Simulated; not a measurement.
# Ta3Al2N5: from a guess to a relaxed structure, part 2 of 4

The task: take a trial cell of Ta3Al2N5 to zero force and stress.

DFT PBE, scalar-relativistic, plane waves, PAW. The steps go on from the part before.

## 4. A loose first relaxation

Input file input.yaml:

```yaml
crystal:
  lattice:
    - [3.15102458, 0.0, 0.0]
    - [-1.57551229, 2.72886733, 0.0]
    - [0.0, 0.0, 15.46018326]
  atoms:
    - { symbol: Ta, position: [0.33333333, 0.66666667, 0.8] }
    - { symbol: Ta, position: [0.33333333, 0.66666667, 0.0] }
    - { symbol: Ta, position: [0.33333333, 0.66666667, 0.2] }
    - { symbol: Al, position: [0.33333333, 0.66666667, 0.4] }
    - { symbol: Al, position: [0.33333333, 0.66666667, 0.6] }
    - { symbol: "N", position: [0.0, 0.0, 0.7] }
    - { symbol: "N", position: [0.0, 0.0, 0.9] }
    - { symbol: "N", position: [0.0, 0.0, 0.1] }
    - { symbol: "N", position: [0.0, 0.0, 0.3] }
    - { symbol: "N", position: [0.0, 0.0, 0.5] }
basis:
  ecutwfc: 420
kpoints:
  mp_grid: { grid: [6, 6, 1] }
hamiltonian:
  xc: pbe
scf:
  occupations: { method: gaussian, width: 0.1 }
  lower_state_search: "off"
output:
  forces: true
  stress: true
  eigenvalues: true
relax:
  adjacent_minimum: "off"
  f_tol: 0.04
  max_steps: 70
  cell: { stress_tol: 0.4 }
```

Launch:

```
dft run input.yaml --threads 1 --pin off --max-ram 2560MiB --backend cpu --events-out ev --progress --plain --runs-dir out
```

The program printed:

```text
Warning: RAYON_NUM_THREADS=1 ignored (pool sized by the plan → 1); use --threads N
Engine: dft, x86_64-unknown-linux-gnu
Pseudopotentials: kind: paw
Pseudopotential: Ta, paw, valence charge 13, recommended cutoff 420 eV (normal), Ta.paw
Pseudopotential: Al, paw, valence charge 3, recommended cutoff 420 eV (normal), Al.paw
Pseudopotential: N, paw, valence charge 5, recommended cutoff 420 eV (normal), N.paw
Functional definition: PBE
  parameter kappa = 0.804
  parameter beta = 0.06672455060314922
  exchange = pbe_x(kappa = kappa, mu = beta*pi^2/3)
  correlation = pbe_c(beta = beta)
Crystal: 10 atoms, lattice volume = 132.938 Å³
Basis set: ecut = 420 eV, 2571 PW (Γ), exchange–correlation on 48×48×216 points (8 copies of the dense FFT grid, shifted against one another)
Bands: 45, of which v1, the nominal top of the filled ones, is band 35 counted from 1 (34 counted from 0)
Symmetry: 12 space group operations
Space group: P-6m2 (ITA 187), of the structure as read, at distance tolerance 5.1e-5 Å
k-points: 7 of 36 (time reversal used)
Non-local potential: Ta, projectors of the file, l = 0: 3, l = 1: 2, l = 2: 2, l = 3: 1
Non-local potential: Al, projectors of the file, l = 0: 2, l = 1: 2, l = 2: 1
Non-local potential: N, projectors of the file, l = 0: 2, l = 1: 2, l = 2: 1
PAW form: soft (Blöchl's): semilocal exchange-correlation on the pseudo side does not see the compensation charge
PAW one-centre angular grid: Ta, 590 points (default); XC on 64 Gauss nodes
PAW one-centre angular grid: Al, 110 points (default); XC on 64 Gauss nodes
PAW one-centre angular grid: N, 110 points (default); XC on 64 Gauss nodes
Initial density: superposition of atomic densities (neutral atoms: chi_scale 0, normalization atom), corrected by the library's trained network
Initial wavefunctions: pseudopotential atomic-orbital guess
Functional: x = pbe(κ = 0.804, μ = 0.2195149727645171), c = pbe(β = 0.06672455060314922)
SCF iter   1: F=—  HF=-32795.458094 eV  |F-HF|=—  |Δ(HF+E_count)|=         —  Δρ=7.15e-3  dr2=3.06e-1  ethr=1.77e-3  ⟨swp⟩=5.6  Hψ=1265  notcnv=0
preconditioner: auto → Resta (q_TF=auto, 2.452 Å⁻¹)  ε∞=7.8  [insulator: Δε(μ)=0.117 eV  Ē_g=8.369 eV  σ=0.100 eV  W_gap=0.59  n_scr=42 (ndim 8)  ℏωp=21.8 eV  f_vac=0.000  D(μ)=1.25/eV (n_scr^D=6)  ε∞_Penn≈7.8]
SCF iter   2: F=—  HF=-32795.435979 eV  |F-HF|=—  |Δ(HF+E_count)|=   2.21e-2  Δρ=3.61e-3  dr2=3.39e-2  ethr=4.37e-4  ⟨swp⟩=1.0  Hψ=371  notcnv=0
preconditioner: auto → Kerker (q_TF=auto, 2.452 Å⁻¹)  [metal: Δε(μ)=0.106 eV  Ē_g=8.378 eV  σ=0.100 eV  W_gap=0.46  n_scr=42 (ndim 8)  ℏωp=21.8 eV  f_vac=0.000  D(μ)=1.74/eV (n_scr^D=6)]
SCF iter   3: F=—  HF=-32795.434104 eV  |F-HF|=—  |Δ(HF+E_count)|=   1.87e-3  Δρ=1.08e-3  dr2=4.89e-3  ethr=4.84e-5  ⟨swp⟩=2.0  Hψ=326  notcnv=0
SCF iter   4: F=—  HF=-32795.433864 eV  |F-HF|=—  |Δ(HF+E_count)|=   2.39e-4  Δρ=3.03e-4  dr2=8.12e-4  ethr=6.98e-6  ⟨swp⟩=1.1  Hψ=309  notcnv=0
SCF iter   5: F=—  HF=-32795.433789 eV  |F-HF|=—  |Δ(HF+E_count)|=   7.57e-5  Δρ=1.12e-4  dr2=8.83e-5  ethr=1.16e-6  ⟨swp⟩=2.0  Hψ=342  notcnv=0
SCF iter   6: F=—  HF=-32795.433779 eV  |F-HF|=—  |Δ(HF+E_count)|=   9.29e-6  Δρ=4.75e-5  dr2=7.73e-6  ethr=1.26e-7  ⟨swp⟩=2.0  Hψ=393  notcnv=0
SCF iter   7: F=—  HF=-32795.433779 eV  |F-HF|=—  |Δ(HF+E_count)|=   8.28e-7  Δρ=1.42e-5  dr2=8.03e-7  ethr=1.10e-8  ⟨swp⟩=2.0  Hψ=449  notcnv=0
SCF iter   8: F=—  HF=-32795.433779 eV  |F-HF|=—  |Δ(HF+E_count)|=   9.47e-8  Δρ=5.10e-6  dr2=1.36e-7  ethr=1.43e-10  ⟨swp⟩=10.1  Hψ=1304  notcnv=0
SCF iter   9: F=-32795.433778 eV  HF=-32795.433778 eV  |F-HF|=1.56e-8  |Δ(HF+E_count)|=   2.30e-8  Δρ=2.12e-6  dr2=1.98e-8  ethr=1.43e-10  ⟨swp⟩=4.0  Hψ=936  notcnv=0
SCF 1 converged in 9 iterations: F = -32795.433778 eV  dr2 = 1.98e-8
relax step   1: F+E_penalty+E_count = -32795.43377848 eV  Δ(F+E_penalty+E_count) = +0.000e0 eV  max|allowed force component| = 8.945e-1 eV/Å  Δτ_max = 0.0000 Å  P = -40.683 GPa  Ω = 132.938 Å³  (9 SCF iters, dr2 threshold 1.00e-7 eV, accepted)
Crystal: 10 atoms, lattice volume = 118.923 Å³
Basis set: ecut = 420 eV, 2317 PW (Γ), exchange–correlation on 48×48×216 points (8 copies of the dense FFT grid, shifted against one another)
Initial density: handed on by an earlier stage of this run
Initial wavefunctions: those handed on with the density
SCF iter   1: F=—  HF=-32799.068490 eV  |F-HF|=—  |Δ(HF+E_count)|=         —  Δρ=1.45e-2  dr2=2.89e0  ethr=3.10e-3  ⟨swp⟩=10.6  Hψ=1276  notcnv=0
preconditioner: auto → Resta (q_TF=auto, 2.498 Å⁻¹)  ε∞=7.3  [insulator: Δε(μ)=0.353 eV  Ē_g=9.194 eV  σ=0.100 eV  W_gap=0.50  n_scr=28 (ndim 8)  ℏωp=23.1 eV  f_vac=0.000  D(μ)=0.63/eV (n_scr^D=4)  ε∞_Penn≈7.3]
SCF iter   2: F=—  HF=-32798.813811 eV  |F-HF|=—  |Δ(HF+E_count)|=   2.55e-1  Δρ=5.72e-3  dr2=4.66e-1  ethr=3.10e-3  ⟨swp⟩=1.0  Hψ=371  notcnv=0  defer=3
SCF iter   3: F=—  HF=-32798.772834 eV  |F-HF|=—  |Δ(HF+E_count)|=   4.10e-2  Δρ=1.94e-3  dr2=1.22e-2  ethr=6.65e-4  ⟨swp⟩=2.9  Hψ=385  notcnv=0  defer=25
SCF iter   4: F=—  HF=-32798.772214 eV  |F-HF|=—  |Δ(HF+E_count)|=   6.19e-4  Δρ=7.44e-4  dr2=5.09e-3  ethr=1.75e-5  ⟨swp⟩=1.9  Hψ=394  notcnv=0  defer=25
SCF iter   5: F=—  HF=-32798.771899 eV  |F-HF|=—  |Δ(HF+E_count)|=   3.16e-4  Δρ=2.87e-4  dr2=4.23e-4  ethr=7.28e-6  ⟨swp⟩=1.0  Hψ=290  notcnv=0  defer=25
SCF iter   6: F=—  HF=-32798.771880 eV  |F-HF|=—  |Δ(HF+E_count)|=   1.86e-5  Δρ=9.98e-5  dr2=6.60e-5  ethr=6.04e-7  ⟨swp⟩=1.9  Hψ=330  notcnv=0  defer=25
SCF iter   7: F=—  HF=-32798.771875 eV  |F-HF|=—  |Δ(HF+E_count)|=   5.74e-6  Δρ=2.19e-5  dr2=6.82e-6  ethr=9.43e-8  ⟨swp⟩=1.6  Hψ=308  notcnv=0  defer=25
SCF iter   8: F=-32798.771874 eV  HF=-32798.771874 eV  |F-HF|=8.09e-8  |Δ(HF+E_count)|=   6.30e-7  Δρ=8.47e-6  dr2=1.21e-7  ethr=1.43e-9  ⟨swp⟩=13.3  Hψ=1453  notcnv=0
SCF 2 converged in 8 iterations: F = -32798.771874 eV  dr2 = 1.21e-7
relax step   2: F+E_penalty+E_count = -32798.77187388 eV  Δ(F+E_penalty+E_count) = -3.338e0 eV  max|allowed force component| = 6.662e-1 eV/Å  Δτ_max = 0.0237 Å  P = -27.997 GPa  Ω = 118.923 Å³  energy of the carried Pulay correction = +3.580e-2 eV  (8 SCF iters, dr2 threshold 1.00e-6 eV, accepted)
Crystal: 10 atoms, lattice volume = 104.975 Å³
Basis set: ecut = 420 eV, 2027 PW (Γ), exchange–correlation on 48×48×216 points (8 copies of the dense FFT grid, shifted against one another)
SCF iter   1: F=—  HF=-32800.974463 eV  |F-HF|=—  |Δ(HF+E_count)|=         —  Δρ=1.95e-2  dr2=2.82e0  ethr=3.10e-3  ⟨swp⟩=10.1  Hψ=1281  notcnv=0
preconditioner: auto → Resta (q_TF=auto, 2.550 Å⁻¹)  ε∞=6.8  [insulator: Δε(μ)=0.601 eV  Ē_g=10.226 eV  σ=0.100 eV  W_gap=0.50  n_scr=28 (ndim 8)  ℏωp=24.6 eV  f_vac=0.000  D(μ)=0.63/eV (n_scr^D=4)  ε∞_Penn≈6.8]
SCF iter   2: F=—  HF=-32800.667877 eV  |F-HF|=—  |Δ(HF+E_count)|=   3.07e-1  Δρ=8.82e-3  dr2=7.74e-1  ethr=3.10e-3  ⟨swp⟩=1.4  Hψ=380  notcnv=0  defer=10
SCF iter   3: F=—  HF=-32800.587075 eV  |F-HF|=—  |Δ(HF+E_count)|=   8.08e-2  Δρ=2.84e-3  dr2=4.62e-2  ethr=1.11e-3  ⟨swp⟩=2.9  Hψ=408  notcnv=0  defer=29
SCF iter   4: F=—  HF=-32800.582546 eV  |F-HF|=—  |Δ(HF+E_count)|=   4.53e-3  Δρ=1.14e-3  dr2=3.37e-3  ethr=6.60e-5  ⟨swp⟩=1.7  Hψ=382  notcnv=0  defer=26
SCF iter   5: F=—  HF=-32800.581804 eV  |F-HF|=—  |Δ(HF+E_count)|=   7.42e-4  Δρ=3.47e-4  dr2=5.50e-4  ethr=4.81e-6  ⟨swp⟩=2.0  Hψ=369  notcnv=0  defer=26
SCF iter   6: F=—  HF=-32800.581718 eV  |F-HF|=—  |Δ(HF+E_count)|=   8.62e-5  Δρ=1.27e-4  dr2=8.88e-5  ethr=7.86e-7  ⟨swp⟩=2.1  Hψ=394  notcnv=0  defer=26
SCF iter   7: F=—  HF=-32800.581705 eV  |F-HF|=—  |Δ(HF+E_count)|=   1.29e-5  Δρ=3.86e-5  dr2=5.70e-6  ethr=1.27e-7  ⟨swp⟩=2.0  Hψ=411  notcnv=0  defer=26
SCF iter   8: F=-32800.581704 eV  HF=-32800.581704 eV  |F-HF|=3.75e-8  |Δ(HF+E_count)|=   6.71e-7  Δρ=6.32e-6  dr2=8.67e-8  ethr=1.43e-9  ⟨swp⟩=14.3  Hψ=1456  notcnv=0
SCF 3 converged in 8 iterations: F = -32800.581704 eV  dr2 = 8.67e-8
relax step   3: F+E_penalty+E_count = -32800.58170405 eV  Δ(F+E_penalty+E_count) = -1.810e0 eV  max|allowed force component| = 1.269e0 eV/Å  Δτ_max = 0.0820 Å  P = -3.411 GPa  Ω = 104.975 Å³  energy of the carried Pulay correction = +7.564e-2 eV  (8 SCF iters, dr2 threshold 1.00e-6 eV, accepted)
[... 12 lines left out ...]
relax step   4: F+E_penalty+E_count = -32800.71076106 eV  Δ(F+E_penalty+E_count) = -1.291e-1 eV  max|allowed force component| = 1.147e0 eV/Å  Δτ_max = 0.1949 Å  P = +2.423 GPa  Ω = 101.478 Å³  energy of the carried Pulay correction = +8.638e-2 eV  (7 SCF iters, dr2 threshold 1.00e-6 eV, accepted)
[... 12 lines left out ...]
relax step   5: F+E_penalty+E_count = -32800.79400206 eV  Δ(F+E_penalty+E_count) = -8.324e-2 eV  max|allowed force component| = 1.605e-1 eV/Å  Δτ_max = 0.0720 Å  P = +0.240 GPa  Ω = 102.625 Å³  energy of the carried Pulay correction = +8.282e-2 eV  (6 SCF iters, dr2 threshold 1.00e-6 eV, accepted)
[... 11 lines left out ...]
relax step   6: F+E_penalty+E_count = -32800.79615919 eV  Δ(F+E_penalty+E_count) = -2.157e-3 eV  max|allowed force component| = 1.104e-1 eV/Å  Δτ_max = 0.0062 Å  P = +0.223 GPa  Ω = 102.561 Å³  energy of the carried Pulay correction = +8.302e-2 eV  (6 SCF iters, dr2 threshold 1.00e-6 eV, accepted)
[... 12 lines left out ...]
relax step   7: F+E_penalty+E_count = -32800.79670705 eV  Δ(F+E_penalty+E_count) = -5.479e-4 eV  max|allowed force component| = 9.895e-3 eV/Å  Δτ_max = 0.0041 Å  P = -0.063 GPa  Ω = 102.669 Å³  energy of the carried Pulay correction = +8.268e-2 eV  (6 SCF iters, dr2 threshold 1.00e-6 eV, accepted)
[... 11 lines left out ...]
relax step   8: F+E_penalty+E_count = -32800.77381900 eV  Δ(F+E_penalty+E_count) = +2.289e-2 eV  max|allowed force component| = 9.738e-3 eV/Å  Δτ_max = 0.0000 Å  P = -0.553 GPa  Ω = 102.669 Å³  stress off target by 5.84e-1 GPa  SCF on the basis re-selected at this cell (its energy is not comparable with the rows above)  (6 SCF iters)
[... 13 lines left out ...]
relax step   9: F+E_penalty+E_count = -32800.77473030 eV  Δ(F+E_penalty+E_count) = -9.113e-4 eV  max|allowed force component| = 3.261e-3 eV/Å  Δτ_max = 0.0004 Å  P = +0.007 GPa  Ω = 102.469 Å³  energy of the carried Pulay correction = +5.656e-4 eV  (6 SCF iters, dr2 threshold 8.53e-7 eV, accepted)
iter 1 solved again at ethr=4.83e-8 eV; its pass at ethr=3.10e-3 eV (dr2=3.38e-5 eV) is discarded
SCF iter   1: F=—  HF=-32800.773559 eV  |F-HF|=—  |Δ(HF+E_count)|=         —  Δρ=2.14e-5  dr2=7.05e-8  ethr=4.83e-8  ⟨swp⟩=3.6  Hψ=2107  notcnv=0
preconditioner: auto → Resta (q_TF=auto, 2.560 Å⁻¹)  ε∞=6.7  [insulator: Δε(μ)=0.398 eV  Ē_g=10.435 eV  σ=0.100 eV  W_gap=0.56  n_scr=28 (ndim 8)  ℏωp=24.9 eV  f_vac=0.000  D(μ)=0.83/eV (n_scr^D=4)  ε∞_Penn≈6.7]
SCF iter   2: F=—  HF=-32800.773680 eV  |F-HF|=—  |Δ(HF+E_count)|=   1.21e-4  Δρ=1.09e-5  dr2=1.37e-8  ethr=1.01e-10  ⟨swp⟩=2.3  Hψ=565  notcnv=0
iter 3 did not close the SCF: its close was put off for the readings that it lacked (scf_convergence_deferred on its scf_iter line)
SCF iter   3: F=-32800.773680 eV  HF=-32800.773680 eV  |F-HF|=1.56e-9  |Δ(HF+E_count)|=   5.69e-8  Δρ=1.99e-6  dr2=8.25e-10  ethr=1.96e-11  ⟨swp⟩=2.0  Hψ=469  notcnv=0
iter 4 did not close the SCF: its close was put off for the readings that it lacked (scf_convergence_deferred on its scf_iter line)
SCF iter   4: F=-32800.773680 eV  HF=-32800.773680 eV  |F-HF|=0.00e0  |Δ(HF+E_count)|=   1.80e-9  Δρ=2.55e-7  dr2=3.36e-11  ethr=1.18e-12  ⟨swp⟩=2.0  Hψ=457  notcnv=0
iter 5 did not close the SCF: its close was put off for the readings that it lacked (scf_convergence_deferred on its scf_iter line)
SCF iter   5: F=-32800.773680 eV  HF=-32800.773680 eV  |F-HF|=2.18e-11  |Δ(HF+E_count)|=  2.91e-11  Δρ=6.72e-8  dr2=7.91e-12  ethr=1.00e-12  ⟨swp⟩=1.0  Hψ=315  notcnv=0
iter 6 did not close the SCF: its close was put off for the readings that it lacked (scf_convergence_deferred on its scf_iter line)
SCF iter   6: F=-32800.773680 eV  HF=-32800.773680 eV  |F-HF|=0.00e0  |Δ(HF+E_count)|=  1.46e-11  Δρ=1.44e-8  dr2=5.30e-13  ethr=1.00e-12  ⟨swp⟩=1.0  Hψ=315  notcnv=0
SCF iter   7: F=-32800.773680 eV  HF=-32800.773680 eV  |F-HF|=0.00e0  |Δ(HF+E_count)|=  7.28e-12  Δρ=4.27e-9  dr2=1.33e-14  ethr=1.00e-12  ⟨swp⟩=1.4  Hψ=685  notcnv=0
SCF 10 converged in 7 iterations: F = -32800.773680 eV  dr2 = 1.33e-14
relax step  10: F+E_penalty+E_count = -32800.77367957 eV  Δ(F+E_penalty+E_count) = +1.051e-3 eV  max|allowed force component| = 3.240e-3 eV/Å  Δτ_max = 0.0000 Å  P = -0.002 GPa  Ω = 102.469 Å³  stress off target by 1.16e-2 GPa  SCF on the basis re-selected at this cell (its energy is not comparable with the rows above)  (7 SCF iters)
basis re-selected at this cell: Δ(F+E_penalty+E_count) = +1.051e-3 eV, ΔP = -0.008 GPa vs the last step (what re-selecting the basis moved, of the pressure what is left beyond the Pulay correction that the steps carried, after the strain that the cell walked since its last selection, with what the two solves' SCF thresholds leave and, on support functions, any second-order correction that the steps lacked; it is no measure of the basis error at this ecutwfc). This SCF's stress stands 1.16e-2 GPa from its target on what of the cell is left free (relax.cell.stress_tol is 4.00e-1 GPa) and its largest allowed force component is 3.24e-3 eV/Å (relax.f_tol is 4.00e-2 eV/Å): within both
SCF converged after 7 iterations
Free energy (F): -32800.773680 eV
Harris-Foulkes:  -32800.773680 eV  (|F-HF|=0.00e0)
Internal energy: -32800.769522 eV  (E = F + TS)
E sigma→0 (E₀):  -32800.771601 eV
Entropy (-TS):   -0.004157 eV (-0.416 meV/atom)
Fermi energy:    17.404327 eV
--- Per-component energies (eV) ---
  E_band       = -179.696688
  E_kinetic    = 1814.668764
  E_local      = -5482.272528  (includes V_loc(G=0)·N_el)
  E_nonlocal   = 287.998528
  E_hartree    = 2353.014515
  E_xc         = -1043.496738
  E_vxc        = -1063.326722  (∫ρ·V_xc dr)
  E_paw        = -26761.176901  (= ΣΔE_a)
  E_vpaw       = -442.794577  (= ΣTr[D̂ρ^β])
  E_aug_tail   = 0.000815  (compensation charges beyond the density's cutoff)
  E_ewald      = -3969.505978
  E_smearing   = -0.004157  (= −TS)
  E_closure    = 0.000000  (closes the sum)
  Σ components = -32800.773680   (vs F -32800.773680, Δ=0.00e0)
--- Forces (eV/Å), atoms counted from 1 ---
  atom   1  Ta     0.00000000     0.00000000     0.00173685
  atom   2  Ta     0.00000000     0.00000000    -0.00000000
  atom   3  Ta     0.00000000     0.00000000    -0.00173685
  atom   4  Al     0.00000000     0.00000000     0.00324029
  atom   5  Al     0.00000000     0.00000000    -0.00324029
  atom   6  N      0.00000000     0.00000000    -0.00068661
  atom   7  N      0.00000000     0.00000000    -0.00012517
  atom   8  N      0.00000000     0.00000000     0.00012517
  atom   9  N      0.00000000     0.00000000     0.00068661
  atom  10  N     -0.00000000    -0.00000000     0.00000000
  max |Σ_I F_I| component: 1.20e-15 eV/Å
--- Stress (GPa, compression-positive) ---
       -0.008356      -0.000000      -0.000000
        0.000000      -0.008356       0.000000
       -0.000000       0.000000       0.011596
  P = ⅓ Tr σ = -0.0017 GPa (-0.017 kbar)
--- Band table (eV; the first three rows and the last of 7) ---
  k-point 0: bands = ["-51.3209", "-51.2828", "-51.2758", "-18.4691", "-18.1625", "-17.8524", "-17.3699", "-17.3699", "-17.3176", "-17.3176", "-17.3044", "-17.3044", "-1.2472", "-0.3027", "-0.2410", "1.0884", "1.4499", "7.6747", "8.1424", "10.8740", "10.9291", "12.7940", "12.7940", "13.1769", "13.1769", "13.7327", "13.7327", "13.8575", "13.8575", "14.1547", "14.3426", "14.8812", "14.8812", "16.8410", "17.4151", "17.4151", "18.1715", "18.4287", "18.4287", "18.7363", "19.7747", "19.7747", "20.0542", "20.1136", "20.7084"]
  k-point 1: bands = ["-51.3006", "-51.2626", "-51.2558", "-18.4056", "-18.1093", "-17.8104", "-17.6529", "-17.5920", "-17.5721", "-17.4314", "-17.3778", "-17.3633", "-0.8016", "0.1199", "0.2201", "1.3326", "1.4562", "8.0730", "8.8478", "10.7888", "11.1966", "11.5286", "12.0382", "12.4211", "12.7861", "12.9359", "13.0419", "13.2412", "13.4547", "13.5902", "14.0785", "14.4684", "14.5442", "16.0114", "16.0282", "18.1308", "18.5785", "18.7677", "18.7770", "19.5928", "20.0095", "20.1498", "20.2673", "20.7571", "21.0129"]
  k-point 2: bands = ["-51.2597", "-51.2220", "-51.2155", "-18.2763", "-18.1893", "-18.1125", "-18.0798", "-17.9951", "-17.7214", "-17.5519", "-17.4957", "-17.4786", "0.2740", "1.0645", "1.1574", "1.4253", "1.9211", "8.7674", "8.9166", "9.5913", "9.8895", "9.9687", "10.8481", "11.1959", "11.7776", "12.1205", "12.1847", "12.6501", "13.4145", "13.4714", "13.8380", "14.1081", "14.5119", "15.4790", "15.6657", "18.4668", "18.8869", "19.8285", "20.1689", "20.3226", "20.3790", "20.8926", "20.9363", "21.1685", "21.4027"]
  k-point 6: bands = ["-51.2288", "-51.1914", "-51.1851", "-18.1758", "-18.1674", "-18.0901", "-18.0704", "-18.0525", "-18.0042", "-17.9773", "-17.9148", "-17.6559", "1.2882", "1.4803", "1.8818", "1.9245", "2.6486", "8.7833", "9.1181", "9.2344", "9.9110", "9.9661", "10.1717", "10.4328", "10.4442", "10.7531", "11.4578", "11.4888", "11.5624", "11.9319", "12.5407", "14.3410", "16.5844", "16.6416", "17.0175", "17.5230", "19.1923", "20.0851", "20.1177", "20.1248", "20.2147", "20.5780", "21.3493", "21.4251", "22.4634"]
--- Relaxed structure (8 steps of the walk, 8 accepted, 2 SCFs on fresh bases) ---
  F+E_penalty+E_count = -32800.77367957 eV   max|allowed force component| = 3.240e-3 eV/Å   (the final SCF, on the basis selected at the relaxed cell)
  cell:  # Å, volume = 102.4695 Å³
    - [2.920482293795555, -2.5595335158303893e-17, 7.927168086767837e-35]
    - [-1.4602411468977774, 2.5292118577295986, 2.901544899826313e-35]
    - [-1.1668154437172537e-33, 7.778769624781691e-34, 13.872498560844999]
  atoms:
    - { symbol: Ta, position: [0.33333333333333326, 0.6666666666666665, 0.7904715507574036] }
    - { symbol: Ta, position: [0.33333333333333326, 0.6666666666666665, -1.4025735067328102e-21] }
    - { symbol: Ta, position: [0.33333333333333326, 0.6666666666666665, 0.20952844924259634] }
    - { symbol: Al, position: [0.33333333333333326, 0.6666666666666665, 0.4065556300205111] }
    - { symbol: Al, position: [0.33333333333333326, 0.6666666666666665, 0.5934443699794889] }
    - { symbol: N, position: [-1.850371700815422e-17, 1.8503717008154228e-17, 0.6860768977368811] }
    - { symbol: N, position: [-1.8503717008154212e-17, 1.8503717008154228e-17, 0.8953468280147264] }
    - { symbol: N, position: [-1.850371700815422e-17, 1.8503717008154228e-17, 0.10465317198527342] }
    - { symbol: N, position: [-1.8503717008154215e-17, 1.850371700815423e-17, 0.3139231022631189] }
    - { symbol: N, position: [-1.850371700815422e-17, 1.8503717008154228e-17, 0.49999999999999994] }
```

Wall time 98 s (1 thread of Intel Xeon at 2.50GHz (Skylake/Cascade Lake), shared host); peak memory 0.39 GiB.

Relaxation path:

| step | energy from step 1 (eV/cell) | largest force component (eV/Å) | pressure (GPa) | volume (Å³) |
| --- | --- | --- | --- | --- |
| 1 | 0.0000 | 0.8945 | -40.68 | 132.94 |
| 2 | -3.3381 | 0.6662 | -28.00 | 118.92 |
| 3 | -5.1479 | 1.2694 | -3.41 | 104.98 |
| 4 | -5.2770 | 1.1467 | 2.42 | 101.48 |
| 5 | -5.3602 | 0.1605 | 0.24 | 102.62 |
| 6 | -5.3624 | 0.1104 | 0.22 | 102.56 |
| 7 | -5.3629 | 0.0099 | -0.06 | 102.67 |
| 8 | -5.3400 | 0.0097 | -0.55 | 102.67 |
| 9 | -5.3410 | 0.0033 | 0.01 | 102.47 |
| 10 | -5.3399 | 0.0032 | 0.00 | 102.47 |

Step 1 is the start. Steps 8, 10 each repeat the geometry before them on a plane-wave basis chosen anew, so the energy can jump there without any move.

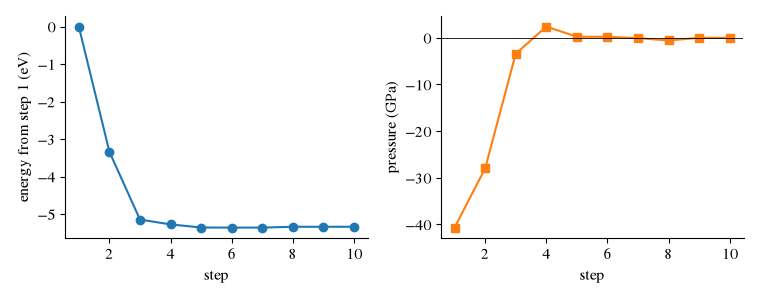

Energy and pressure along the relaxation.

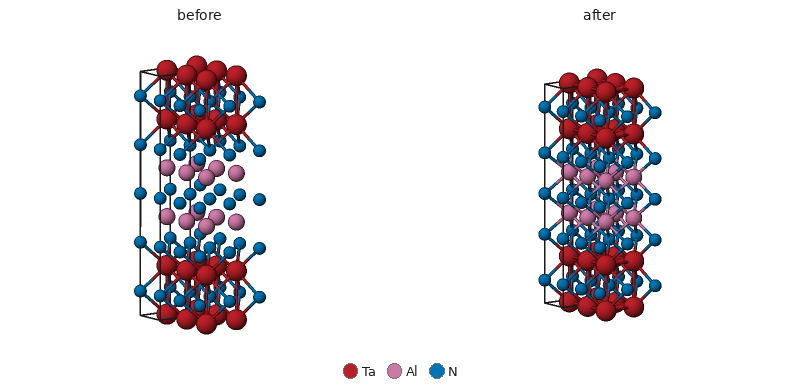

The structure before (left) and after (right) the relaxation, drawn at the same scale.

|  | before | after | change |
| --- | --- | --- | --- |
| a (Å) | 3.151 | 2.920 | -7.3 % |
| b (Å) | 3.151 | 2.920 | -7.3 % |
| c (Å) | 15.460 | 13.872 | -10.3 % |
| volume (Å³/atom) | 13.29 | 10.25 | -22.9 % |
| shortest distance (Å) | 2.387 | 2.120 | -11.2 % |
| space group (0.01 Å) | P-6m2 | P-6m2 | same |

Forces and stress were held to the start's 12 operations: a distortion of lower symmetry was not tested.

(Continued in part 3 of 4.)
